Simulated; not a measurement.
**CsIr3Pt: what a guessed cell relaxes into**

Aim: relax a trial structure of CsIr3Pt and see where it ends.

Computed with an electronic-structure code (DFT PBE, scalar-relativistic, plane waves, PAW, unless a step's input says otherwise).

**1. The system as given**

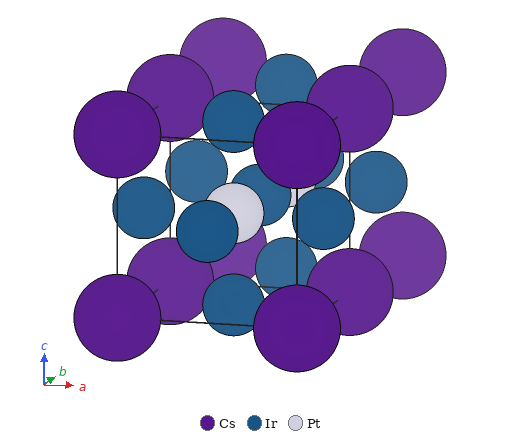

Start, viewed slightly off an axis; caesium purple, iridium blue, platinum light grey. 1×2×1 cells are drawn. Atoms on the faces are drawn again on the opposite ones.

Coordinates:

```
Cs Ir Pt
1.0
     4.61365    0.00000    0.00000
     0.00000    4.61365    0.00000
     0.00000    0.00000    4.61365
Cs Ir Pt
1 3 1
Direct
  0.00000 0.00000 0.00000
  0.00000 0.50000 0.50000
  0.50000 0.00000 0.50000
  0.50000 0.50000 0.00000
  0.50000 0.50000 0.50000
```

Recipe of the guess: species swapped into a database cell of CdNi3N (Pm-3m, No. 221), with Cs on the Cd sites, Ir on the Ni sites and Pt on the N sites. The dimensions are guesses.

**2. A first look at the guess**

File input.yaml:

```yaml
crystal:
  lattice:
    - [4.61364648, 0.0, 0.0]
    - [0.0, 4.61364648, 0.0]
    - [0.0, 0.0, 4.61364648]
  atoms:
    - { symbol: Cs, position: [0.0, 0.0, 0.0] }
    - { symbol: Ir, position: [0.0, 0.5, 0.5] }
    - { symbol: Ir, position: [0.5, 0.0, 0.5] }
    - { symbol: Ir, position: [0.5, 0.5, 0.0] }
    - { symbol: Pt, position: [0.5, 0.5, 0.5] }
basis:
  ecutwfc: 420
kpoints:
  mp_grid: { grid: [4, 4, 4] }
hamiltonian:
  xc: pbe
scf:
  occupations: { method: gaussian, width: 0.1 }
  lower_state_search: "off"
output:
  forces: true
  stress: true
  eigenvalues: true
```

Run with:

```
> dft run input.yaml --threads 1 --pin off --max-ram 2048MiB --backend cpu --events-out ev --progress --plain --runs-dir out
```

Standard output (excerpt; [...] marks lines left out):

```text
[...]
SCF converged after 7 iterations
Free energy (F): -53988.770069 eV
[...]
E sigma→0 (E₀):  -53988.742283 eV
Entropy (-TS):   -0.055571 eV (-11.114 meV/atom)
Fermi energy:    17.283834 eV
[...]
--- Forces (eV/Å), atoms counted from 1 ---
  atom   1  Cs     0.00000000     0.00000000    -0.00000000
  atom   2  Ir     0.00000000     0.00000000     0.00000000
  atom   3  Ir     0.00000000    -0.00000000     0.00000000
  atom   4  Ir     0.00000000    -0.00000000     0.00000000
  atom   5  Pt     0.00000000    -0.00000000     0.00000000
[...]
--- Stress (GPa, compression-positive) ---
       35.617961       0.000000       0.000000
        0.000000      35.617961       0.000000
        0.000000       0.000000      35.617961
  P = ⅓ Tr σ = 35.6180 GPa (356.180 kbar)
--- Band table (eV; the first three rows and the last of 10) ---
[...]
```

It took 2.9 s on 1 thread of Intel Xeon Platinum 8259CL at 2.50GHz (Skylake/Cascade Lake), shared host; peak memory 0.45 GiB.

From the probe: pressure 35.6 GPa, largest force 0.00 eV/Å, gap on this mesh none (metal). A cheap, loose relaxation comes first.

**3. Coarse relaxation**

Edit input.yaml of step 2 so:

```diff
@@ -24 +24,6 @@
   eigenvalues: true
+relax:
+  adjacent_minimum: "off"
+  f_tol: 0.04
+  max_steps: 70
+  cell: { stress_tol: 0.4 }
```

Run with:

```
> dft run input.yaml --threads 1 --pin off --max-ram 2048MiB --backend cpu --events-out ev --progress --plain --runs-dir out
```

Standard output:

```text
Warning: RAYON_NUM_THREADS=1 ignored (pool sized by the plan → 1); use --threads N
Engine: dft, x86_64-unknown-linux-gnu
Pseudopotentials: kind: paw
Pseudopotential: Cs, paw, valence charge 9, recommended cutoff 420 eV (normal), Cs.paw
Pseudopotential: Ir, paw, valence charge 17, recommended cutoff 420 eV (normal), Ir.paw
Pseudopotential: Pt, paw, valence charge 18, recommended cutoff 420 eV (normal), Pt.paw
Functional definition: PBE
  parameter kappa = 0.804
  parameter beta = 0.06672455060314922
  exchange = pbe_x(kappa = kappa, mu = beta*pi^2/3)
  correlation = pbe_c(beta = beta)
Crystal: 5 atoms, lattice volume = 98.205 Å³
Basis set: ecut = 420 eV, 1935 PW (Γ), exchange–correlation on 64×64×64 points (8 copies of the dense FFT grid, shifted against one another)
Bands: 47, of which v1, the nominal top of the filled ones, is band 39 counted from 1 (38 counted from 0)
Symmetry: 48 space group operations
Space group: Pm-3m (ITA 221), of the structure as read, at distance tolerance 4.6e-5 Å
k-points: 10 of 64
Non-local potential: Cs, projectors of the file, l = 0: 3, l = 1: 2, l = 2: 2, l = 3: 2
Non-local potential: Ir, projectors of the file, l = 0: 3, l = 1: 2, l = 2: 2, l = 3: 1
Non-local potential: Pt, projectors of the file, l = 0: 3, l = 1: 2, l = 2: 2, l = 3: 1
PAW form: soft (Blöchl's): semilocal exchange-correlation on the pseudo side does not see the compensation charge
PAW one-centre angular grid: Cs, 194 points (default); XC on 64 Gauss nodes
PAW one-centre angular grid: Ir, 590 points (default); XC on 64 Gauss nodes
PAW one-centre angular grid: Pt, 590 points (default); XC on 64 Gauss nodes
Initial density: superposition of atomic densities (neutral atoms: chi_scale 0, normalization atom), corrected by the library's trained network
Initial wavefunctions: pseudopotential atomic-orbital guess
Functional: x = pbe(κ = 0.804, μ = 0.2195149727645171), c = pbe(β = 0.06672455060314922)
SCF iter   1: F=—  HF=-53988.787925 eV  |F-HF|=—  |Δ(HF+E_count)|=         —  Δρ=1.25e-2  dr2=1.25e-1  ethr=1.77e-3  ⟨swp⟩=6.0  Hψ=1704  notcnv=0
preconditioner: auto → Kerker (q_TF=auto, 2.626 Å⁻¹)  [metal: Δε(μ)=0.077 eV  Ē_g=7.449 eV  σ=0.100 eV  W_gap=0.41  n_scr=26 (ndim 8)  ℏωp=25.4 eV  f_vac=0.000  D(μ)=8.69/eV (n_scr^D=92)]
SCF iter   2: F=—  HF=-53988.774989 eV  |F-HF|=—  |Δ(HF+E_count)|=   1.29e-2  Δρ=6.47e-3  dr2=3.11e-2  ethr=1.60e-4  ⟨swp⟩=1.0  Hψ=550  notcnv=0
SCF iter   3: F=—  HF=-53988.770147 eV  |F-HF|=—  |Δ(HF+E_count)|=   4.84e-3  Δρ=9.48e-4  dr2=4.63e-4  ethr=3.99e-5  ⟨swp⟩=2.0  Hψ=522  notcnv=0
SCF iter   4: F=—  HF=-53988.770175 eV  |F-HF|=—  |Δ(HF+E_count)|=   2.77e-5  Δρ=2.16e-4  dr2=5.30e-5  ethr=5.93e-7  ⟨swp⟩=2.0  Hψ=777  notcnv=0
SCF iter   5: F=—  HF=-53988.770069 eV  |F-HF|=—  |Δ(HF+E_count)|=   1.06e-4  Δρ=5.84e-5  dr2=4.74e-6  ethr=6.80e-8  ⟨swp⟩=2.2  Hψ=576  notcnv=0
SCF iter   6: F=—  HF=-53988.770069 eV  |F-HF|=—  |Δ(HF+E_count)|=   1.01e-7  Δρ=1.54e-5  dr2=4.84e-7  ethr=6.07e-9  ⟨swp⟩=2.3  Hψ=647  notcnv=0
SCF iter   7: F=-53988.770069 eV  HF=-53988.770069 eV  |F-HF|=1.80e-8  |Δ(HF+E_count)|=   1.11e-7  Δρ=4.27e-6  dr2=3.39e-8  ethr=1.28e-10  ⟨swp⟩=8.3  Hψ=1738  notcnv=0
SCF 1 converged in 7 iterations: F = -53988.770069 eV  dr2 = 3.39e-8
relax step   1: F+E_penalty+E_count = -53988.77006869 eV  Δ(F+E_penalty+E_count) = +0.000e0 eV  max|allowed force component| = 3.357e-28 eV/Å  Δτ_max = 0.0000 Å  P = +35.618 GPa  Ω = 98.205 Å³  (7 SCF iters, dr2 threshold 1.00e-7 eV, accepted)
Crystal: 5 atoms, lattice volume = 113.279 Å³
Basis set: ecut = 420 eV, 2205 PW (Γ), exchange–correlation on 64×64×64 points (8 copies of the dense FFT grid, shifted against one another)
Initial density: handed on by an earlier stage of this run
Initial wavefunctions: those handed on with the density
SCF iter   1: F=—  HF=-53991.037992 eV  |F-HF|=—  |Δ(HF+E_count)|=         —  Δρ=3.92e-2  dr2=3.25e0  ethr=3.10e-3  ⟨swp⟩=6.9  Hψ=1777  notcnv=0
preconditioner: auto → Kerker (q_TF=auto, 2.564 Å⁻¹)  [metal: Δε(μ)=0.002 eV  Ē_g=6.800 eV  σ=0.100 eV  W_gap=0.01  n_scr=26 (ndim 8)  ℏωp=23.7 eV  f_vac=0.000  D(μ)=23.21/eV (n_scr^D=436)]
SCF iter   2: F=—  HF=-53990.742473 eV  |F-HF|=—  |Δ(HF+E_count)|=   2.96e-1  Δρ=1.28e-2  dr2=4.13e-1  ethr=3.10e-3  ⟨swp⟩=1.2  Hψ=554  notcnv=0  defer=5
SCF iter   3: F=—  HF=-53990.694374 eV  |F-HF|=—  |Δ(HF+E_count)|=   4.81e-2  Δρ=5.47e-3  dr2=5.10e-2  ethr=5.29e-4  ⟨swp⟩=1.2  Hψ=457  notcnv=0  defer=14
SCF iter   4: F=—  HF=-53990.684818 eV  |F-HF|=—  |Δ(HF+E_count)|=   9.56e-3  Δρ=9.32e-4  dr2=1.61e-3  ethr=6.54e-5  ⟨swp⟩=1.4  Hψ=506  notcnv=0  defer=15
SCF iter   5: F=—  HF=-53990.684633 eV  |F-HF|=—  |Δ(HF+E_count)|=   1.86e-4  Δρ=3.17e-4  dr2=3.16e-4  ethr=2.07e-6  ⟨swp⟩=2.1  Hψ=712  notcnv=0  defer=16
SCF iter   6: F=—  HF=-53990.684534 eV  |F-HF|=—  |Δ(HF+E_count)|=   9.89e-5  Δρ=1.08e-4  dr2=2.37e-5  ethr=4.05e-7  ⟨swp⟩=2.0  Hψ=589  notcnv=0  defer=16
SCF iter   7: F=—  HF=-53990.684529 eV  |F-HF|=—  |Δ(HF+E_count)|=   4.57e-6  Δρ=2.44e-5  dr2=8.83e-7  ethr=3.04e-8  ⟨swp⟩=2.0  Hψ=730  notcnv=0  defer=16
SCF iter   8: F=-53990.684529 eV  HF=-53990.684529 eV  |F-HF|=5.14e-8  |Δ(HF+E_count)|=   6.46e-8  Δρ=9.24e-6  dr2=1.24e-7  ethr=6.41e-10  ⟨swp⟩=9.0  Hψ=1890  notcnv=0
SCF 2 converged in 8 iterations: F = -53990.684529 eV  dr2 = 1.24e-7
relax step   2: F+E_penalty+E_count = -53990.68452905 eV  Δ(F+E_penalty+E_count) = -1.914e0 eV  max|allowed force component| = 3.503e-29 eV/Å  Δτ_max = 0.0000 Å  P = +8.527 GPa  Ω = 113.279 Å³  energy of the carried Pulay correction = -4.972e-3 eV  (8 SCF iters, dr2 threshold 5.00e-7 eV, accepted)
Crystal: 5 atoms, lattice volume = 119.020 Å³
Basis set: ecut = 420 eV, 2325 PW (Γ), exchange–correlation on 64×64×64 points (8 copies of the dense FFT grid, shifted against one another)
iter 1 solved again at ethr=5.85e-4 eV; its pass at ethr=3.10e-3 eV (dr2=4.56e-1 eV) is discarded
SCF iter   1: F=—  HF=-53990.919139 eV  |F-HF|=—  |Δ(HF+E_count)|=         —  Δρ=1.44e-2  dr2=4.61e-1  ethr=5.85e-4  ⟨swp⟩=1.0  Hψ=1991  notcnv=0
preconditioner: auto → Kerker (q_TF=auto, 2.543 Å⁻¹)  [metal: Δε(μ)=0.028 eV  Ē_g=6.424 eV  σ=0.100 eV  W_gap=0.16  n_scr=26 (ndim 8)  ℏωp=23.1 eV  f_vac=0.000  D(μ)=23.86/eV (n_scr^D=460)]
SCF iter   2: F=—  HF=-53990.882614 eV  |F-HF|=—  |Δ(HF+E_count)|=   3.65e-2  Δρ=4.96e-3  dr2=7.21e-2  ethr=5.85e-4  ⟨swp⟩=1.0  Hψ=470  notcnv=0
SCF iter   3: F=—  HF=-53990.875126 eV  |F-HF|=—  |Δ(HF+E_count)|=   7.49e-3  Δρ=2.00e-3  dr2=8.37e-3  ethr=9.24e-5  ⟨swp⟩=1.0  Hψ=470  notcnv=0
SCF iter   4: F=—  HF=-53990.873746 eV  |F-HF|=—  |Δ(HF+E_count)|=   1.38e-3  Δρ=3.66e-4  dr2=2.77e-4  ethr=1.07e-5  ⟨swp⟩=2.0  Hψ=552  notcnv=0
SCF iter   5: F=—  HF=-53990.873766 eV  |F-HF|=—  |Δ(HF+E_count)|=   2.02e-5  Δρ=1.29e-4  dr2=6.42e-5  ethr=3.55e-7  ⟨swp⟩=2.2  Hψ=752  notcnv=0
SCF iter   6: F=—  HF=-53990.873751 eV  |F-HF|=—  |Δ(HF+E_count)|=   1.53e-5  Δρ=4.67e-5  dr2=4.57e-6  ethr=8.23e-8  ⟨swp⟩=2.0  Hψ=624  notcnv=0
SCF iter   7: F=-53990.873750 eV  HF=-53990.873750 eV  |F-HF|=8.24e-9  |Δ(HF+E_count)|=   9.70e-7  Δρ=1.16e-5  dr2=1.59e-7  ethr=6.41e-10  ⟨swp⟩=7.0  Hψ=1981  notcnv=0
SCF 3 converged in 7 iterations: F = -53990.873750 eV  dr2 = 1.59e-7
relax step   3: F+E_penalty+E_count = -53990.87374973 eV  Δ(F+E_penalty+E_count) = -1.892e-1 eV  max|allowed force component| = 1.948e-29 eV/Å  Δτ_max = 0.0000 Å  P = +2.400 GPa  Ω = 119.020 Å³  energy of the carried Pulay correction = -6.686e-3 eV  (7 SCF iters, dr2 threshold 5.00e-7 eV, accepted)
[... 12 lines left out ...]
relax step   4: F+E_penalty+E_count = -53990.89282304 eV  Δ(F+E_penalty+E_count) = -1.907e-2 eV  max|allowed force component| = 1.870e-29 eV/Å  Δτ_max = 0.0000 Å  P = +0.266 GPa  Ω = 121.429 Å³  energy of the carried Pulay correction = -7.378e-3 eV  (7 SCF iters, dr2 threshold 5.00e-7 eV, accepted)
[... 12 lines left out ...]
relax step   5: F+E_penalty+E_count = -53990.90598440 eV  Δ(F+E_penalty+E_count) = -1.316e-2 eV  max|allowed force component| = 1.993e-29 eV/Å  Δτ_max = 0.0000 Å  P = +0.504 GPa  Ω = 121.429 Å³  stress off target by 5.04e-1 GPa  SCF on the basis re-selected at this cell (its energy is not comparable with the rows above)  (6 SCF iters)
[... 11 lines left out ...]
relax step   6: F+E_penalty+E_count = -53990.90682101 eV  Δ(F+E_penalty+E_count) = -8.366e-4 eV  max|allowed force component| = 1.108e-29 eV/Å  Δτ_max = 0.0000 Å  P = +0.047 GPa  Ω = 122.011 Å³  energy of the carried Pulay correction = -1.603e-4 eV  (6 SCF iters, dr2 threshold 5.00e-7 eV, accepted)
iter 1 solved again at ethr=1.97e-7 eV; its pass at ethr=3.10e-3 eV (dr2=1.54e-4 eV) is discarded
SCF iter   1: F=—  HF=-53990.907041 eV  |F-HF|=—  |Δ(HF+E_count)|=         —  Δρ=6.36e-5  dr2=1.98e-7  ethr=1.97e-7  ⟨swp⟩=3.0  Hψ=2825  notcnv=0
preconditioner: auto → Kerker (q_TF=auto, 2.532 Å⁻¹)  [metal: Δε(μ)=0.026 eV  Ē_g=6.313 eV  σ=0.100 eV  W_gap=0.15  n_scr=26 (ndim 8)  ℏωp=22.8 eV  f_vac=0.001  D(μ)=20.35/eV (n_scr^D=340)]
SCF iter   2: F=—  HF=-53990.907034 eV  |F-HF|=—  |Δ(HF+E_count)|=   6.30e-6  Δρ=3.24e-5  dr2=6.40e-8  ethr=2.54e-10  ⟨swp⟩=2.2  Hψ=802  notcnv=0
SCF iter   3: F=—  HF=-53990.907046 eV  |F-HF|=—  |Δ(HF+E_count)|=   1.20e-5  Δρ=1.45e-6  dr2=5.68e-9  ethr=8.21e-11  ⟨swp⟩=2.2  Hψ=717  notcnv=0
iter 4 did not close the SCF: its close was put off for the readings that it lacked (scf_convergence_deferred on its scf_iter line)
SCF iter   4: F=-53990.907046 eV  HF=-53990.907046 eV  |F-HF|=7.28e-11  |Δ(HF+E_count)|=   2.02e-9  Δρ=6.70e-7  dr2=1.08e-9  ethr=7.28e-12  ⟨swp⟩=2.0  Hψ=631  notcnv=0
iter 5 did not close the SCF: its close was put off for the readings that it lacked (scf_convergence_deferred on its scf_iter line)
SCF iter   5: F=-53990.907046 eV  HF=-53990.907046 eV  |F-HF|=5.82e-11  |Δ(HF+E_count)|=  3.35e-10  Δρ=2.00e-7  dr2=8.61e-11  ethr=1.39e-12  ⟨swp⟩=2.0  Hψ=667  notcnv=0
SCF iter   6: F=-53990.907046 eV  HF=-53990.907046 eV  |F-HF|=1.46e-11  |Δ(HF+E_count)|=  1.46e-11  Δρ=6.89e-8  dr2=5.02e-12  ethr=1.00e-12  ⟨swp⟩=2.1  Hψ=1194  notcnv=0
SCF 7 converged in 6 iterations: F = -53990.907046 eV  dr2 = 5.02e-12
relax step   7: F+E_penalty+E_count = -53990.90704628 eV  Δ(F+E_penalty+E_count) = -2.253e-4 eV  max|allowed force component| = 1.345e-29 eV/Å  Δτ_max = 0.0000 Å  P = +0.042 GPa  Ω = 122.011 Å³  stress off target by 4.19e-2 GPa  SCF on the basis re-selected at this cell (its energy is not comparable with the rows above)  (6 SCF iters)
basis re-selected at this cell: Δ(F+E_penalty+E_count) = -2.253e-4 eV, ΔP = -0.005 GPa vs the last step (what re-selecting the basis moved, of the pressure what is left beyond the Pulay correction that the steps carried, after the strain that the cell walked since its last selection, with what the two solves' SCF thresholds leave and, on support functions, any second-order correction that the steps lacked; it is no measure of the basis error at this ecutwfc). This SCF's stress stands 4.19e-2 GPa from its target on what of the cell is left free (relax.cell.stress_tol is 4.00e-1 GPa) and its largest allowed force component is 1.34e-29 eV/Å (relax.f_tol is 4.00e-2 eV/Å): within both
SCF converged after 6 iterations
Free energy (F): -53990.907046 eV
Harris-Foulkes:  -53990.907046 eV  (|F-HF|=1.46e-11)
Internal energy: -53990.805300 eV  (E = F + TS)
E sigma→0 (E₀):  -53990.856173 eV
Entropy (-TS):   -0.101746 eV (-20.349 meV/atom)
Fermi energy:    12.763078 eV
--- Per-component energies (eV) ---
  E_band       = -1120.360969
  E_kinetic    = 2649.665417
  E_local      = -9212.724226  (includes V_loc(G=0)·N_el)
  E_nonlocal   = 454.104589
  E_hartree    = 3658.809290
  E_xc         = -1232.614766
  E_vxc        = -1319.192933  (∫ρ·V_xc dr)
  E_paw        = -42193.670656  (= ΣΔE_a)
  E_vpaw       = -1009.832634  (= ΣTr[D̂ρ^β])
  E_aug_tail   = 0.000382  (compensation charges beyond the density's cutoff)
  E_ewald      = -8114.375330
  E_smearing   = -0.101746  (= −TS)
  E_closure    = -0.000000  (closes the sum)
  Σ components = -53990.907046   (vs F -53990.907046, Δ=0.00e0)
--- Forces (eV/Å), atoms counted from 1 ---
  atom   1  Cs     0.00000000     0.00000000     0.00000000
  atom   2  Ir    -0.00000000     0.00000000    -0.00000000
  atom   3  Ir    -0.00000000     0.00000000     0.00000000
  atom   4  Ir    -0.00000000    -0.00000000     0.00000000
  atom   5  Pt     0.00000000     0.00000000    -0.00000000
  max |Σ_I F_I| component: 1.89e-29 eV/Å
--- Stress (GPa, compression-positive) ---
        0.041904       0.000000       0.000000
        0.000000       0.041904      -0.000000
        0.000000      -0.000000       0.041904
  P = ⅓ Tr σ = 0.0419 GPa (0.419 kbar)
--- Band table (eV; the first three rows and the last of 10) ---
  k-point 0: bands = ["-87.0499", "-78.3004", "-78.2995", "-78.2995", "-41.2670", "-41.2670", "-41.2670", "-35.6691", "-35.6691", "-35.6691", "-34.9829", "-34.9829", "-34.9829", "-34.9805", "-34.9805", "-34.9805", "-7.4931", "5.1655", "5.5168", "5.5168", "5.5168", "6.0785", "6.0785", "7.0883", "7.0883", "7.0883", "9.9520", "10.4790", "10.4790", "11.8352", "11.8352", "11.8352", "12.5550", "12.5550", "12.5550", "12.9627", "13.0022", "13.0022", "13.0022", "13.5871", "13.5871", "14.6152", "14.6152", "14.6152", "17.6536", "17.6536", "19.7966"]
  k-point 1: bands = ["-87.0499", "-78.3003", "-78.2997", "-78.2995", "-41.2669", "-41.2669", "-41.2535", "-35.6923", "-35.6691", "-35.6691", "-34.9830", "-34.9827", "-34.9827", "-34.9810", "-34.9810", "-34.9806", "-7.4839", "4.8455", "5.4688", "5.4688", "5.8796", "6.0907", "6.7165", "7.1098", "7.3984", "7.3984", "10.3045", "10.7914", "10.8187", "11.5681", "11.5681", "11.7729", "12.0616", "12.0616", "12.4309", "12.5554", "12.6826", "12.8364", "12.8364", "13.0001", "13.0943", "13.5158", "15.3120", "15.3120", "17.4749", "18.5373", "18.6034"]
  k-point 2: bands = ["-87.0499", "-78.3001", "-78.3000", "-78.2995", "-41.2668", "-41.2668", "-41.2399", "-35.7156", "-35.6691", "-35.6691", "-34.9831", "-34.9824", "-34.9824", "-34.9817", "-34.9817", "-34.9806", "-7.4746", "4.5960", "5.4270", "5.4270", "6.0486", "6.1028", "7.1317", "7.7992", "7.7992", "8.5259", "9.6337", "10.7140", "10.7140", "10.8966", "11.2184", "11.3542", "11.7104", "12.1055", "12.2801", "12.2801", "12.3313", "12.5558", "12.8134", "12.8134", "12.9985", "13.4748", "15.4343", "15.4343", "17.1565", "18.2147", "19.2538"]
  k-point 9: bands = ["-87.0497", "-78.3000", "-78.3000", "-78.3000", "-41.2395", "-41.2395", "-41.2395", "-35.7361", "-35.7052", "-35.7052", "-34.9941", "-34.9941", "-34.9941", "-34.9708", "-34.9708", "-34.9708", "-7.4569", "5.2615", "5.2615", "5.2615", "8.4312", "8.4312", "8.5894", "8.5894", "8.5894", "8.7448", "8.7448", "8.7448", "9.1716", "10.9904", "10.9904", "10.9904", "11.0856", "11.0908", "11.0908", "11.0908", "12.2767", "12.2767", "12.6763", "12.6763", "12.6763", "13.5457", "13.5457", "13.5457", "16.7906", "16.7906", "16.7906"]
--- Relaxed structure (5 steps of the walk, 5 accepted, 2 SCFs on fresh bases) ---
  F+E_penalty+E_count = -53990.90704628 eV   max|allowed force component| = 1.345e-29 eV/Å   (the final SCF, on the basis selected at the relaxed cell)
  cell:  # Å, volume = 122.0114 Å³
    - [4.959829490954198, 1.4444474582904265e-34, -2.0543252740130515e-33]
    - [-1.460496874493654e-33, 4.959829490954198, 0.0]
    - [-2.0543252740130515e-33, 0.0, 4.959829490954198]
  atoms:
    - { symbol: Cs, position: [4.118761345729839e-34, 1.0575198049808833e-34, 9.462019307724115e-35] }
    - { symbol: Ir, position: [5.231940087800751e-34, 0.5, 0.5] }
    - { symbol: Ir, position: [0.5, 1.6141091760243113e-34, 0.5] }
    - { symbol: Ir, position: [0.5, 0.5, -1.6697681131227328e-35] }
    - { symbol: Pt, position: [0.5, 0.5, 0.5] }
```

Run time: 24 s. Hardware: 1 thread of Intel Xeon Platinum 8259CL at 2.50GHz (Skylake/Cascade Lake), shared host; peak memory 0.49 GiB.

Step by step:

| step | energy from step 1 (eV/cell) | largest force component (eV/Å) | pressure (GPa) | volume (Å³) |
| --- | --- | --- | --- | --- |
| 1 | 0.0000 | 0.0000 | 35.62 | 98.20 |
| 2 | -1.9145 | 0.0000 | 8.53 | 113.28 |
| 3 | -2.1037 | 0.0000 | 2.40 | 119.02 |
| 4 | -2.1228 | 0.0000 | 0.27 | 121.43 |
| 5 | -2.1359 | 0.0000 | 0.50 | 121.43 |
| 6 | -2.1368 | 0.0000 | 0.05 | 122.01 |
| 7 | -2.1370 | 0.0000 | 0.04 | 122.01 |

Step 1 is the start. Steps 5, 7 each repeat the geometry before them on a plane-wave basis chosen anew, so the energy can jump there without any move.

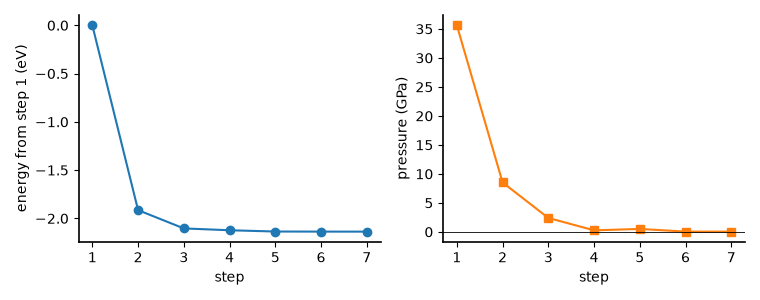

Energy and pressure along the relaxation.

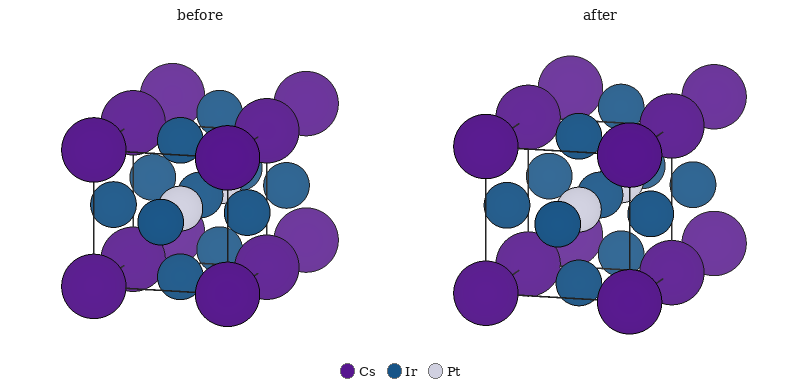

Before and after, at one scale.

|  | before | after | change |
| --- | --- | --- | --- |
| a (Å) | 4.614 | 4.960 | +7.5 % |
| b (Å) | 4.614 | 4.960 | +7.5 % |
| c (Å) | 4.614 | 4.960 | +7.5 % |
| volume (Å³/atom) | 19.64 | 24.40 | +24.2 % |
| shortest distance (Å) | 2.307 | 2.480 | +7.5 % |
| space group (0.01 Å) | Pm-3m | Pm-3m | same |

Forces and stress were held to the start's 48 operations: a distortion of lower symmetry was not tested.

[end of part 1 of 2]
